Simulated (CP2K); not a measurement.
# Bond angles in 50Al₂O₃–50SiO₂ (mol %) glass

A 50Al₂O₃–50SiO₂ (mol %) glass at 2.78 g/cm³. The cell comes from a melt at 4000 K, run with the pair potential of Pedone and co-workers (2006) and cooled to 300 K at 60 K/ps. After that cell and atoms were relaxed with PBE in CP2K, which took the density from 2.74 to 2.78 g/cm³.

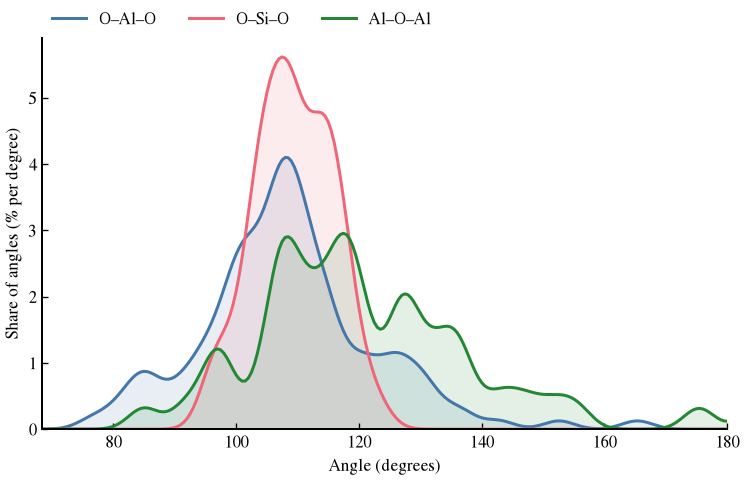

The O–Al–O angles average 108.6° with a standard deviation of 14.2°; 18 of the 20 Al atoms have four neighbours and 2 five, counted to 2.3 Å. The O–Si–O angles average 109.4° with a standard deviation of 6.2°; nearly all Si atoms have four neighbours. The Al–O–Al angles average 120.1° with a standard deviation of 17.2°. The curves are smoothed by 2.5°.

Values given without a source come from calculations.

Run time: 12 min on 8 MPI ranks of Intel Xeon 6975P-C (Granite Rapids), shared host (CP2K, relaxation, PBE, Al2SiO5, 80 atoms, k-mesh 1×1×1, basis DZVP-MOLOPT-SR-GTH).
